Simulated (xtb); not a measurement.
**CoCl2 (SMILES [Cl][Co][Cl]): GFN1-xTB**

Aim: the energy difference between two shapes of CoCl2 at GFN1-xTB, from 2 runs. 

The results are computed with xtb 6.7.1.

2 further runs of the same task are left out: 2 set aside as unsound or not needed.

## 1. The structure to begin with

The species is CoCl2 (3 atoms), meant as a quartet with charge 0. As SMILES, `[Cl][Co][Cl]`. The shape comes from GFN2-xTB, which is rough for such elements, and wasn't checked as a minimum.

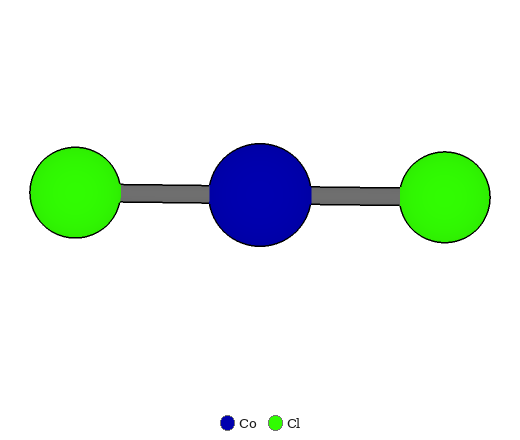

Viewed from a chosen angle; cobalt blue, chlorine green.

## 2. Energy and forces at GFN1-xTB

start.xyz reads:

```xyz
3
start
Co     0.00017     0.00010     0.00023
Cl    -0.01497    -0.01874     1.94717
Cl     0.01479     0.01864    -1.94741
```

Started as:

```
xtb --json -u 3 --gfn1 --grad -- start.xyz > run.log 2> xtb.err
```

Output, cut to the lines that bear on the results:

```text
* xtb version 6.7.1
[...]
[WARNING] Please study the warnings concerning your input carefully
-1- prog_main_parseArguments: The use of '--gfn1' is discouraged, please use '--gfn 1' next time
########################################################################
[...]
          :  # basis functions                  30          :
[...]
          :  # electrons                        23          :
[...]
          :  Hamiltonian                  GFN1-xTB          :
[...]
          :  net charge                          0          :
          :  unpaired electrons                  3          :
[...]
   *** convergence criteria satisfied after 10 iterations ***
[...]
         ::                     SUMMARY                     ::
         :::::::::::::::::::::::::::::::::::::::::::::::::::::
         :: total energy             -11.982825919347 Eh    ::
         :: gradient norm              0.027291225565 Eh/a0 ::
         :: HOMO-LUMO gap              7.655362048809 eV    ::
         ::.................................................::
         :: SCC energy               -12.009338901447 Eh    ::
         :: -> electrostatic           0.010176465967 Eh    ::
         :: repulsion energy           0.027467274065 Eh    ::
         :: dispersion energy         -0.000954291964 Eh    ::
         :: halogen bond corr.         0.000000000000 Eh    ::
         :: add. restraining           0.000000000000 Eh    ::
         :: total charge               0.000000000000 e     ::
         :::::::::::::::::::::::::::::::::::::::::::::::::::::
[...]
        13        1.0000           -0.4094265             -11.1411 (HOMO)
        14                         -0.1280971              -3.4857 (LUMO)
[...]
     #   Z sym  total        # sym  WBO       # sym  WBO       # sym  WBO
 ---------------------------------------------------------------------------
     1  27 Co   2.873 --     2 Cl   1.437     3 Cl   1.436
     2  17 Cl   1.514 --     1 Co   1.437
     3  17 Cl   1.514 --     1 Co   1.436
 ---------------------------------------------------------------------------
[...]
          | TOTAL ENERGY              -11.982825919347 Eh   |
          | GRADIENT NORM               0.027291225565 Eh/α |
          | HOMO-LUMO GAP               7.655362048809 eV   |
           -------------------------------------------------
[...]
```

Standard error:

```text
normal termination of xtb
```

Run time: 0.025 s. Hardware: 1 thread of Intel Xeon 6975P-C (Granite Rapids), shared host.

## 3. The distorted shape: energy and one-electron properties at GFN1-xTB

xtb.inp reads:

```
$chrg 0
$spin 3
$end
```

struc.xyz reads:

```xyz
3
Cl2Co
Co     0.00842500    -0.00538000    -0.01075500
Cl    -0.01446200    -0.02216200     1.94280700
Cl     0.00623700     0.03486200    -1.96018600
```

Started as:

```
xtb struc.xyz --lmo --gfn 1 --input xtb.inp > struc.out
```

Output:

```text
* xtb version 6.7.1
   ID    Z sym.   atoms
    1   27 Co     1
    2   17 Cl     2, 3

           -------------------------------------------------
          |                Calculation Setup                |
           -------------------------------------------------

          program call               : xtb struc.xyz --lmo --gfn 1 --input xtb.inp
          coordinate file            : struc.xyz
          omp threads                :                     1

           -------------------------------------------------
          |                 G F N 1 - x T B                 |
           -------------------------------------------------

      * Hamiltonian:
        H0-scaling (s, p, d)           1.850000    2.250000    2.000000
        zeta-weighting                 0.000000
      * Dispersion:
        s8                             2.400000
        a1                             0.630000
        a2                             5.000000
        s9                             0.000000
      * Repulsion:
        kExp                           1.500000
        rExp                           1.000000
      * Coulomb:
        alpha                          2.000000
        third order                    atomic
        anisotropic                    false
      * Halogen bond correction:
        rad-scale                      1.300000
        damping                        0.440000

          ...................................................
          :                      SETUP                      :
          :.................................................:
          :  # basis functions                  30          :
          :  # atomic orbitals                  27          :
          :  # shells                            9          :
          :  # electrons                        23          :
          :  # halogen bonds                     0          :
          :  max. iterations                   250          :
          :  Hamiltonian                  GFN1-xTB          :
          :  restarted?                      false          :
          :  GBSA solvation                  false          :
          :  PC potential                    false          :
          :  electronic temp.          300.0000000     K    :
          :  accuracy                    1.0000000          :
          :  -> integral cutoff          0.2500000E+02      :
          :  -> integral neglect         0.1000000E-07      :
          :  -> SCF convergence          0.1000000E-05 Eh   :
          :  -> wf. convergence          0.2000000E-04 e    :
          :  Broyden damping             0.4000000          :
          :  net charge                          0          :
          :  unpaired electrons                  3          :
          ...................................................

 iter      E             dE          RMSdq      gap      omega  full diag
   1    -11.8880553 -0.118881E+02  0.159E+01    8.16       0.0  T
   2    -11.9515433 -0.634880E-01  0.742E+00    6.91       1.0  T
   3    -11.9946719 -0.431285E-01  0.571E+00    7.88       1.0  T
   4    -12.0085532 -0.138814E-01  0.285E-01    7.68       1.0  T
   5    -12.0087152 -0.162009E-03  0.138E-01    7.64       1.0  T
   6    -12.0087394 -0.241796E-04  0.617E-02    7.66       1.0  T
   7    -12.0087463 -0.692269E-05  0.176E-03    7.65      32.8  T
   8    -12.0087463 -0.457054E-08  0.100E-03    7.65      57.5  T
   9    -12.0087463 -0.159535E-08  0.199E-05    7.65    2901.6  T
  10    -12.0087463 -0.733635E-12  0.210E-07    7.65  100000.0  T

   *** convergence criteria satisfied after 10 iterations ***

         #    Occupation            Energy/Eh            Energy/eV
      -------------------------------------------------------------
         1        2.0000           -0.9498706             -25.8473
       ...           ...                  ...                  ...
         7        2.0000           -0.5084993             -13.8370
         8        2.0000           -0.5001886             -13.6108
         9        2.0000           -0.4557015             -12.4003
        10        2.0000           -0.4557015             -12.4003
        11        1.0000           -0.4254461             -11.5770
        12        1.0000           -0.4254385             -11.5768
        13        1.0000           -0.4098053             -11.1514 (HOMO)
        14                         -0.1286186              -3.4999 (LUMO)
        15                         -0.1285850              -3.4990
        16                         -0.0959902              -2.6120
        17                         -0.0659897              -1.7957
        18                         -0.0659897              -1.7957
       ...                                ...                  ...
        27                          0.8609528              23.4277
      -------------------------------------------------------------
                  HL-Gap            0.2811868 Eh            7.6515 eV
             Fermi-level           -0.3548919 Eh           -9.6571 eV

 localization/xTB-IFF output generation
 averaging CT terms over            1  occ. levels
 averaging CT terms over            2  virt. levels
 dipole moment from electron density (au)
     X       Y       Z
   0.0121  -0.0112  -0.0067  total (Debye):    0.045
cpu  time for init local
 initialization of trafo matrix to unity
iteration     50  convergence  0.30501232D-04
iteration    100  convergence  0.38680567D-04
iteration    150  convergence  0.36488317D-04
iteration    200  convergence  0.44322376D-04
iteration    250  convergence  0.43324336D-04
iteration    300  convergence  0.27528702D-04
iteration    350  convergence  0.45118545D-04
iteration    400  convergence  0.32445985D-04
iteration    450  convergence  0.42966009D-04
iteration    500  convergence  0.18843078D-04
iteration    550  convergence  0.10450514D-04
iteration    600  convergence  0.12614748D-04
iteration    650  convergence  0.25886673D-04
iteration    700  convergence  0.23526982D-04
iteration    750  convergence  0.99942836D-05
iteration    800  convergence  0.45190711D-04
iteration    850  convergence  0.24789097D-04
iteration    900  convergence  0.29184484D-04
iteration    950  convergence  0.23251245D-04
iteration   1000  convergence  0.22300319D-04
iteration   1050  convergence  0.24151573D-04
iteration   1100  convergence  0.14996261D-04
iteration   1150  convergence  0.24172566D-04
iteration   1200  convergence  0.26351256D-04
iteration   1250  convergence  0.25486676D-04
iteration   1300  convergence  0.17895658D-04
iteration   1350  convergence  0.26843319D-04
iteration   1400  convergence  0.23831886D-04
iteration   1450  convergence  0.14918123D-04
iteration   1500  convergence  0.21000003D-04
iteration   1550  convergence  0.30107275D-04
iteration   1600  convergence  0.12759647D-04
iteration   1650  convergence  0.19557325D-04
iteration   1700  convergence  0.19010657D-04
iteration   1750  convergence  0.47289284D-04
iteration   1800  convergence  0.19306318D-04
iteration   1850  convergence  0.19828187D-04
iteration   1900  convergence  0.23167965D-04
iteration   1950  convergence  0.21838179D-04
iteration   2000  convergence  0.47825139D-04
iteration   2050  convergence  0.17621544D-04
iteration   2100  convergence  0.42799277D-04
iteration   2150  convergence  0.17602272D-04
iteration   2200  convergence  0.24257654D-04
iteration   2250  convergence  0.58309861D-05
iteration   2300  convergence  0.25444015D-04
iteration   2350  convergence  0.18802252D-04
iteration   2400  convergence  0.21535978D-04
iteration   2450  convergence  0.16782050D-04
iteration   2500  convergence  0.19729329D-04
iteration   2550  convergence  0.23347069D-04
iteration   2600  convergence  0.32895382D-04
iteration   2650  convergence  0.23803764D-04
iteration   2700  convergence  0.17423727D-04
iteration   2750  convergence  0.35663354D-04
iteration   2800  convergence  0.44137808D-05
iteration   2850  convergence  0.25406278D-04
iteration   2900  convergence  0.24892155D-04
iteration   2950  convergence  0.13828342D-04
iteration   3000  convergence  0.18800160D-04
iteration   3050  convergence  0.29877065D-04
iteration   3100  convergence  0.69164407D-05
iteration   3150  convergence  0.23568412D-04
iteration   3200  convergence  0.12537206D-04
iteration   3250  convergence  0.14574577D-04
iteration   3300  convergence  0.15946988D-04
iteration   3350  convergence  0.22714265D-04
iteration   3400  convergence  0.14816505D-04
iteration   3450  convergence  0.78767710D-05
iteration   3500  convergence  0.43431917D-05
iteration   3550  convergence  0.19214462D-04
iteration   3600  convergence  0.37922430D-04
iteration   3650  convergence  0.22294042D-04
iteration   3700  convergence  0.41638318D-05
iteration   3750  convergence  0.29361282D-05
iteration   3800  convergence  0.15153556D-04
iteration   3850  convergence  0.18659995D-04
iteration   3900  convergence  0.16344175D-04
iteration   3950  convergence  0.29978535D-05
iteration   4000  convergence  0.15698188D-04
iteration   4050  convergence  0.15372367D-04
iteration   4100  convergence  0.26855266D-05
iteration   4150  convergence  0.19375704D-04
iteration   4200  convergence  0.17987041D-04
iteration   4250  convergence  0.22324704D-05
iteration   4300  convergence  0.24272482D-05
iteration   4350  convergence  0.46753432D-05
iteration   4400  convergence  0.30297953D-05
iteration   4450  convergence  0.19143365D-04
iteration   4500  convergence  0.20415550D-05
iteration   4550  convergence  0.18613863D-05
iteration   4600  convergence  0.19067789D-05
iteration   4650  convergence  0.15535376D-04
iteration   4700  convergence  0.44428715D-05
iteration   4750  convergence  0.17389646D-05
iteration   4800  convergence  0.30354154D-05
iteration   4850  convergence  0.59621120D-05
iteration   4900  convergence  0.17187858D-04
iteration   4950  convergence  0.20093571D-05
iteration   5000  convergence  0.16576956D-05
iteration   5050  convergence  0.35377139D-05
iteration   5100  convergence  0.14815413D-05
iteration   5150  convergence  0.19787687D-05
iteration   5200  convergence  0.14901460D-05
iteration   5250  convergence  0.15126297D-05
iteration   5300  convergence  0.16706206D-05
iteration   5350  convergence  0.18298134D-05
iteration   5400  convergence  0.13559853D-05
iteration   5450  convergence  0.13604768D-04
iteration   5500  convergence  0.14851365D-04
iteration   5550  convergence  0.16240145D-04
iteration   5600  convergence  0.10798000D-04
iteration   5650  convergence  0.13760587D-05
iteration   5700  convergence  0.14680850D-05
iteration   5750  convergence  0.36392824D-05
iteration   5800  convergence  0.13132350D-05
iteration   5850  convergence  0.13475529D-05
iteration   5900  convergence  0.31107222D-05
iteration   5950  convergence  0.38039946D-04

 converged in   5974 iterations, threshold :   0.99564907D-06
 lmo centers(Z=2) and atoms on file <lmocent.coord>
 LMO Fii/eV  ncent    charge center   contributions...
    1 LP    -17.40   1.06   0.02046   0.09404  -5.55867    3  Cl:  0.97
    2 LP    -17.38   1.06  -0.03821  -0.06803   5.52562    2  Cl:  0.97
    3 LP    -16.37   1.17  -0.72648   1.99171  -2.55437    3  Cl:  0.92    1  Co:  0.08
    4 LP    -16.36   1.17  -1.30731  -1.56551  -2.61664    3  Cl:  0.92    1  Co:  0.08
    5 LP    -16.36   1.17  -0.72069   1.92878   2.57178    2  Cl:  0.92    1  Co:  0.08
    6 LP    -16.35   1.18   2.06441  -0.28983  -2.58590    3  Cl:  0.92    1  Co:  0.08
    7 LP    -16.35   1.17  -1.36146  -1.61789   2.52340    2  Cl:  0.92    1  Co:  0.08
    8 LP    -16.34   1.17   2.03085  -0.39961   2.56503    2  Cl:  0.92    1  Co:  0.08
    9 LP    -12.21   1.00   2.09757   1.45616   0.05133    1  Co:  1.00
   10 LP    -12.14   1.00  -0.96210  -2.38701  -0.09992    1  Co:  1.00
   11 LP    -12.14   0.99   2.42908   0.78294   0.00908    1  Co:  1.01
   12 LP    -12.13   0.99   2.50148   0.37417   0.00635    1  Co:  1.01
   13 LP    -12.06   1.00   1.06107   2.34228   0.00543    1  Co:  1.00
 files:
 coordprot.0/xtbscreen.xyz/xtblmoinfo/lmocent.coord
 with protonation site input, xtbdock and
 LMO center info written

 SCC (total)                   0 d,  0 h,  0 min,  0.018 sec
 SCC setup                      ...        0 min,  0.000 sec (  0.279%)
 Dispersion                     ...        0 min,  0.000 sec (  0.108%)
 classical contributions        ...        0 min,  0.000 sec (  0.057%)
 integral evaluation            ...        0 min,  0.001 sec (  4.637%)
 iterations                     ...        0 min,  0.001 sec (  5.485%)
 molecular gradient             ...        0 min,  0.001 sec (  5.532%)
 printout                       ...        0 min,  0.015 sec ( 83.872%)

         :::::::::::::::::::::::::::::::::::::::::::::::::::::
         ::                     SUMMARY                     ::
         :::::::::::::::::::::::::::::::::::::::::::::::::::::
         :: total energy             -11.983120525023 Eh    ::
         :: gradient norm              0.024230147340 Eh/a0 ::
         :: HOMO-LUMO gap              7.651481397912 eV    ::
         ::.................................................::
         :: SCC energy               -12.008746346886 Eh    ::
         :: -> electrostatic           0.010231736422 Eh    ::
         :: repulsion energy           0.026579269949 Eh    ::
         :: dispersion energy         -0.000953448086 Eh    ::
         :: halogen bond corr.         0.000000000000 Eh    ::
         :: add. restraining           0.000000000000 Eh    ::
         :: total charge               0.000000000964 e     ::
         :::::::::::::::::::::::::::::::::::::::::::::::::::::

           -------------------------------------------------
          |                Property Printout                |
           -------------------------------------------------

    * Orbital Energies and Occupations

         #    Occupation            Energy/Eh            Energy/eV
      -------------------------------------------------------------
         1        2.0000           -0.9498706             -25.8473
         2        2.0000           -0.9265703             -25.2133
         3        2.0000           -0.5256613             -14.3040
         4        2.0000           -0.5114511             -13.9173
         5        2.0000           -0.5114509             -13.9173
         6        2.0000           -0.5085029             -13.8371
         7        2.0000           -0.5084993             -13.8370
         8        2.0000           -0.5001886             -13.6108
         9        2.0000           -0.4557015             -12.4003
        10        2.0000           -0.4557015             -12.4003
        11        1.0000           -0.4254461             -11.5770
        12        1.0000           -0.4254385             -11.5768
        13        1.0000           -0.4098053             -11.1514 (HOMO)
        14                         -0.1286186              -3.4999 (LUMO)
        15                         -0.1285850              -3.4990
        16                         -0.0959902              -2.6120
        17                         -0.0659897              -1.7957
        18                         -0.0659897              -1.7957
        19                         -0.0650190              -1.7693
        20                         -0.0644513              -1.7538
        21                         -0.0644513              -1.7538
        22                         -0.0400714              -1.0904
        23                         -0.0400705              -1.0904
        24                          0.0087530               0.2382
       ...                                ...                  ...
        27                          0.8609528              23.4277
      -------------------------------------------------------------
                  HL-Gap            0.2811868 Eh            7.6515 eV
             Fermi-level           -0.3548919 Eh           -9.6571 eV

  Mulliken/CM5 charges         n(s)   n(p)   n(d)
     1Co    0.16627  0.32244   0.269  0.809  7.756
     2Cl   -0.08395 -0.16166   1.892  5.200 -0.009
     3Cl   -0.08231 -0.16078   1.892  5.199 -0.009

Wiberg/Mayer (AO) data.
largest (>0.10) Wiberg bond orders for each atom

 ---------------------------------------------------------------------------
     #   Z sym  total        # sym  WBO       # sym  WBO       # sym  WBO
 ---------------------------------------------------------------------------
     1  27 Co   1.869 --     3 Cl   0.936     2 Cl   0.933
     2  17 Cl   0.976 --     1 Co   0.933
     3  17 Cl   0.980 --     1 Co   0.936
 ---------------------------------------------------------------------------

Topologies differ in total number of bonds
Writing topology from bond orders to xtbtopo.mol

 dipole moment from electron density (au)
     X       Y       Z
   0.0121  -0.0112  -0.0067  total (Debye):    0.045

           -------------------------------------------------
          | TOTAL ENERGY              -11.983120525023 Eh   |
          | GRADIENT NORM               0.024230147340 Eh/α |
          | HOMO-LUMO GAP               7.651481397912 eV   |
           -------------------------------------------------

------------------------------------------------------------------------
------------------------------------------------------------------------
 total:
 * wall-time:     0 d,  0 h,  0 min,  0.022 sec
 *  cpu-time:     0 d,  0 h,  0 min,  0.022 sec
 * ratio c/w:     1.000 speedup
 SCF:
 * wall-time:     0 d,  0 h,  0 min,  0.018 sec
 *  cpu-time:     0 d,  0 h,  0 min,  0.018 sec
 * ratio c/w:     1.000 speedup
```

Standard error:

```text
normal termination of xtb
```

Run time: 0.042 s. Hardware: 1 thread of Intel Xeon 6975P-C (Granite Rapids), shared host.

Atomic charges (e):

| atom | Mulliken | CM5 |
| --- | --- | --- |
| Co1 | +0.166 | +0.322 |
| Cl2 | -0.084 | -0.162 |
| Cl3 | -0.082 | -0.161 |

## 4. Summary of results

Level: GFN1-xTB.

| quantity | value |
| --- | --- |
| first shape: total energy | -11.98283 Eh |
| first shape: dipole moment | 0.00 D |
| first shape: HOMO energy (partly filled) | -11.14 eV |
| first shape: LUMO energy | -3.49 eV |
| first shape: dispersion energy | -2.51 kJ/mol |
| first shape: largest force on an atom | 1.000 eV/Å |
| distorted shape: total energy | -11.98312 Eh |
| distorted shape: dipole moment | 0.04 D |
| distorted shape: HOMO energy (partly filled) | -11.15 eV |
| distorted shape: LUMO energy | -3.50 eV |
| distorted shape: dispersion energy | -2.50 kJ/mol |
| energy change with the atoms displaced | -0.008 eV |

With the atoms displaced the energy falls by 0.01 eV (0.2 kcal/mol). The first shape isn't relaxed at this level, so the change isn't measured from a minimum. The largest force (first shape) is 1.00 eV/Å: the shape isn't a stationary point for this species at this level. Mulliken charges (first shape) run from -0.08 on Cl3 to +0.16 on Co1. Mulliken charges (distorted shape) run from -0.08 on Cl2 to +0.17 on Co1.
